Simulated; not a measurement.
# Dielectric response of KCl (001) films, part 5 of 5

Wanted: ε of rocksalt KCl (001) by finite fields on slabs, and the band edges against the vacuum where run.

Plane-wave DFT, LDA, built-in PAW.

So far, gap on the k-mesh (eV): step 2 (relaxing the film, 6 atoms, units 3) 4.86; step 21 (single point, 16 atoms, units 8, field 0.1 V/Å) 4.11; step 22 (single point, 16 atoms, units 8, field -0.1 V/Å) 4.11; step 24 (relaxing in the field, 16 atoms, units 8, field 0.05 V/Å) 4.69; step 25 (field on, atoms free, 16 atoms, units 8, field -0.05 V/Å) 4.69.

## (29) Varying the input: scf.occupations.method = "tetrahedron_uncorrected"

This step: plane-wave DFT, LDA, built-in PAW.

System of this step: KCl (001), 3 units. The cell holds 6 atoms: 3 K and 3 Cl. Cell: a = 4.448 Å, b = 4.448 Å, c = 24.290 Å, α = 90.0°, β = 90.0°, γ = 90.0°. It derives from KCl (rocksalt KCl). Vacuum lies along c.

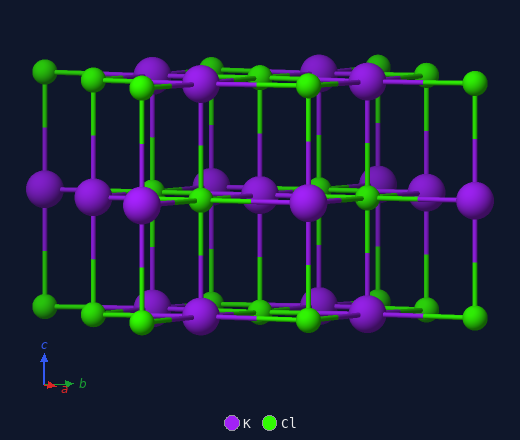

The cell of this step (potassium purple, chlorine green). 2×2×1 cells are drawn. Some periodic images of atoms are drawn too.

A run with a changed input: it repeats the earlier run at 0.1 V/Å, 3 units with scf.occupations.method from fixed to tetrahedron_uncorrected.

File input.yaml:

```yaml
crystal:
  lattice:
    - [4.44770165, 0.0, 0.0]
    - [0.0, 4.44770165, 0.0]
    - [0.0, 0.0, 24.29]
  atoms:
    - { symbol: K, position: [0.5, 0.5, 0.3771472091] }
    - { symbol: Cl, position: [0.0, 0.0, 0.3760695358] }
    - { symbol: K, position: [0.0, 0.0, 0.4999999917] }
    - { symbol: Cl, position: [0.5, 0.5, 0.5000000119] }
    - { symbol: K, position: [0.5, 0.5, 0.6228527777] }
    - { symbol: Cl, position: [0.0, 0.0, 0.6239304739] }
kpoints:
  mp_grid: { grid: [6, 6, 1] }
hamiltonian:
  xc: lda
scf:
  occupations: { method: tetrahedron_uncorrected }
  convergence: { dr2_threshold: 1.0e-10 }
efield:
  axis: 3
  dipole_correction: true
  ramp_position: 0.97
  ramp_width: 0.06
  amplitude: 0.1
output:
  write_potential: true
  write_density: true
  volumetric_format: npy
```

The run is started by

```sh
> dft run input.yaml --threads 4 --pin off --max-ram 12288MiB --backend cpu --events-out ev --progress --plain --runs-dir out
```

Numbers of over 12 decimals in the logs are rounded to 6 here.

Log:

```text
band count auto-derived: 31 (N_el = 48.0; filled up to band 24; 30 by the electrons, moments and atoms)
[...]
Crystal: 6 atoms, lattice volume = 480.506 Å³
Basis set: ecut = 420 eV, 9481 PW (Γ)
Bands: 31, of which v1, the nominal top of the filled ones, is band 24 counted from 1 (23 counted from 0)
Symmetry: 8 space group operations
k-points: 10 of 36
[...]
SCF iter   1: F=—  HF=-7633.656798 eV  |F-HF|=—  |Δ(HF+E_count)|=         —  Δρ=1.62e-2  dr2=3.60e0  ethr=3.10e-3  p=0.100 e·Å  D=3.76e-2 V/Å  ΔV_dip=-0.91 eV  dr2_dipole=1.46e-3  V_vac-E_F(+/−)=10.63/9.32 eV  ⟨swp⟩=11.3  Hψ=1788  notcnv=0
[...]
SCF iter  11: F=-7632.320459 eV  HF=-7632.320459 eV  |F-HF|=2.64e-11  |Δ(HF+E_count)|=  6.09e-11  Δρ=2.27e-8  dr2=1.78e-12  ethr=1.00e-12  p=0.061 e·Å  D=2.29e-2 V/Å  ΔV_dip=-0.56 eV  dr2_dipole=1.82e-15  V_vac-E_F(+/−)=7.14/5.48 eV  ⟨swp⟩=2.0  Hψ=590  notcnv=0
SCF 1 converged in 11 iterations: F = -7632.320459 eV  dr2 = 1.78e-12
[...]
SCF converged after 11 iterations
[...]
Free energy (F): -7632.320459 eV
[...]
Internal energy: -7632.320459 eV  (E = F + TS)
E sigma→0 (E₀):  -7632.320459 eV
Fermi energy:    -3.582801 eV
Dipole field:    D = 0.022887 V/Å  (p = 0.060774 e·Å, saw-weighted, corrected)
Work function:   not extracted (applied field tilts the vacuum); planar V_es + V_field profile in the machine report
[...]
--- Band table (eV; the first three rows and the last of 10) ---
  k-point 0: bands = [... 20 lower, -3.8103, -3.7372, -3.5828, -3.5828, 1.1218, 1.6882, 2.3535, 2.5384, ... 3 higher]
  k-point 1: bands = [... 20 lower, -3.8720, -3.7921, -3.7145, -3.6428, 1.4826, 1.9872, 2.6017, 2.8869, ... 3 higher]
  k-point 2: bands = [... 20 lower, -3.9944, -3.9688, -3.7580, -3.7413, 2.2602, 2.7317, 3.2363, 3.4991, ... 3 higher]
  k-point 9: bands = [... 20 lower, -3.9899, -3.9049, -3.9049, -3.6649, 2.8173, 2.8173, 3.8996, 3.8996, ... 3 higher]
```

Run time: 4.7 s. Hardware: 4 threads of Arm Neoverse V1, shared host; peak memory 0.69 GiB; 18 s of CPU time.

Numbers from this step:

```yaml
gap_on_the_k_mesh: 4.705 eV
dipole_along_the_normal: 0.06077 e·Å
```

| quantity | this run | earlier run | difference |
| --- | --- | --- | --- |
| dipole along the normal (e·Å) | 0.06077 | 0.06077 | -1.9e-7 |
| gap on the k-mesh (eV) | 4.705 | 4.705 | -2.8e-6 |

Nothing in the table moves by 0.01 in its unit (for the dipole 0.5 % and 5e-5 e·Å). The run took 11 SCF cycles against 10.

## (30) The same run with other settings: scf.mixing.algorithm = "msr1" and scf.mixing.beta = 0.5

Another changed input: it repeats the earlier run at 0.1 V/Å, 3 units with scf.mixing.algorithm to msr1 and scf.mixing.beta to 0.5.

Changes to input.yaml since step 29:

```diff
@@ -17,4 +17,5 @@
 scf:
-  occupations: { method: tetrahedron_uncorrected }
+  occupations: { method: fixed }
   convergence: { dr2_threshold: 1.0e-10 }
+  mixing: { algorithm: msr1, beta: 0.5 }
 efield:
```

Log:

```text
[...]
Crystal: 6 atoms, lattice volume = 480.506 Å³
Basis set: ecut = 420 eV, 9481 PW (Γ)
Bands: 30, of which v1, the nominal top of the filled ones, is band 24 counted from 1 (23 counted from 0)
Symmetry: 8 space group operations
k-points: 10 of 36
[...]
SCF iter   1: F=—  HF=-7633.656907 eV  |F-HF|=—  |Δ(HF+E_count)|=         —  Δρ=1.61e-2  dr2=3.60e0  ethr=3.10e-3  p=0.100 e·Å  D=3.76e-2 V/Å  ΔV_dip=-0.91 eV  dr2_dipole=1.47e-3  V_vac-E_F(+/−)=10.63/9.32 eV  ⟨swp⟩=5.6  Hψ=1133  notcnv=0  defer=35
[...]
SCF iter  10: F=-7632.320459 eV  HF=-7632.320459 eV  |F-HF|=3.27e-11  |Δ(HF+E_count)|=  1.07e-10  Δρ=8.44e-8  dr2=4.73e-11  ethr=1.00e-12  p=0.061 e·Å  D=2.29e-2 V/Å  ΔV_dip=-0.56 eV  dr2_dipole=2.75e-12  V_vac-E_F(+/−)=7.14/5.48 eV  ⟨swp⟩=14.8  Hψ=1386  notcnv=0
SCF 1 converged in 10 iterations: F = -7632.320459 eV  dr2 = 4.73e-11
[...]
SCF converged after 10 iterations
Free energy (F): -7632.320459 eV
[...]
Internal energy: -7632.320459 eV  (E = F + TS)
E sigma→0 (E₀):  -7632.320459 eV
Fermi energy:    -3.582800 eV
Dipole field:    D = 0.022888 V/Å  (p = 0.060777 e·Å, saw-weighted, corrected)
Work function:   not extracted (applied field tilts the vacuum); planar V_es + V_field profile in the machine report
[...]
--- Band table (eV; the first three rows and the last of 10) ---
  k-point 0: bands = [... 20 lower, -3.8103, -3.7372, -3.5828, -3.5828, 1.1218, 1.6882, 2.3535, 2.5384, ... 2 higher]
  k-point 1: bands = [... 20 lower, -3.8720, -3.7921, -3.7145, -3.6428, 1.4826, 1.9872, 2.6017, 2.8869, ... 2 higher]
  k-point 2: bands = [... 20 lower, -3.9944, -3.9688, -3.7580, -3.7413, 2.2602, 2.7317, 3.2363, 3.4991, ... 2 higher]
  k-point 9: bands = [... 20 lower, -3.9899, -3.9049, -3.9049, -3.6649, 2.8173, 2.8173, 3.8996, 3.8996, ... 2 higher]
```

Wall time 4.4 s (4 threads); peak memory 0.68 GiB.

Numbers from this step:

```
dipole along the normal : 0.06078 e·Å
```

| quantity | this run | earlier run | difference |
| --- | --- | --- | --- |
| dipole along the normal (e·Å) | 0.06078 | 0.06077 | 2.5e-6 |
| gap on the k-mesh (eV) | 4.705 | 4.705 | -7.5e-6 |

Nothing in the table moves by 0.01 in its unit (for the dipole 0.5 % and 5e-5 e·Å).

## (31) Results

| Quantity | Value |
| --- | --- |
| electronic ε from the thickness series | 2.45 |
| static ε from the thickness series | 4.19 |
| local electronic ε, middle of 8 units | 2.45 |

**Reading.** The films give an electronic ε of 2.45 and a static ε of 4.19. The slope of the series and the field inside the thickest film give 2.45 and 2.45, in agreement. Ions raise ε from 2.45 to 4.19. The in-plane lattice constants are held at typed bulk values. Semilocal functionals tend to overestimate the electronic ε a little.

[Logs are printed without paths, hosts, clocks, repeated set-up lines and the standing remarks that a program may print on its own settings, such as how far it seeks lower states.]

[Hosts, paths, dates, database ids (printed as entryN), source tags and the programs' standing remarks are cut or masked in the printed files.]

[Maps of the electrostatic potential energy from the program leave out the sawtooth potential of an applied field or a dipole correction, so their vacuum need not be flat; planar profiles and work functions include it.]
